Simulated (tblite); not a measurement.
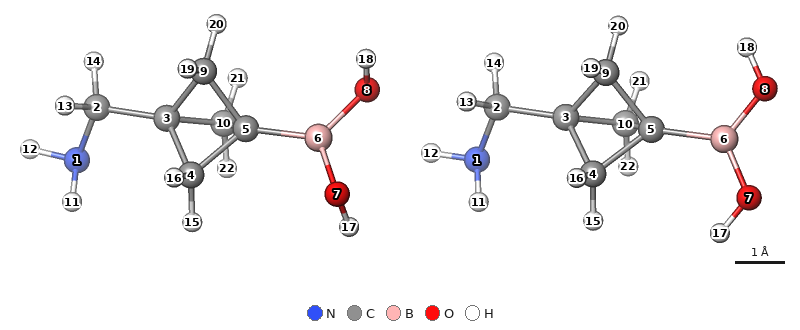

Two geometries of C₆H₁₂BNO₂, drawn at one scale. One is the start of a relaxation, the other its converged end. A ball-and-stick model, seen at a tilt.

Computed with GFN2-xTB geometry optimisation, gas phase (tblite). 

Which geometry has the lower energy?

Answer. The right one is the relaxed one. The atom that moves furthest after the best rigid fit is H17 (0.63 Å). By element the largest moves are H 0.63 Å, O 0.54 Å, B 0.13 Å, C 0.13 Å, N 0.02 Å. Among the contacts that change: B6–O7 1.461 → 1.352 Å, C4–H16 1.134 → 1.089 Å, N1–H12 1.058 → 1.014 Å, C10–H21 1.121 → 1.088 Å. Among the angles between lasting bonds that change: B6–O8–H18 104.7° → 115.6°, C3–C9–C5 69.1° → 75.0°, C3–C4–C5 69.8° → 75.0°. Groups turn about B6–O7 by about 90°, B6–O8 by about 90°, C5–B6 by about 25°. After 55 geometry steps the energy has fallen by 38.3 kcal/mol.

Cost: the GFN2-xTB geometry optimisation behind this (22 atoms in its input) took 0.35 s on one thread of Arm Neoverse V2, with a peak memory of 0.18 GiB. The host was shared, so the time is rough.
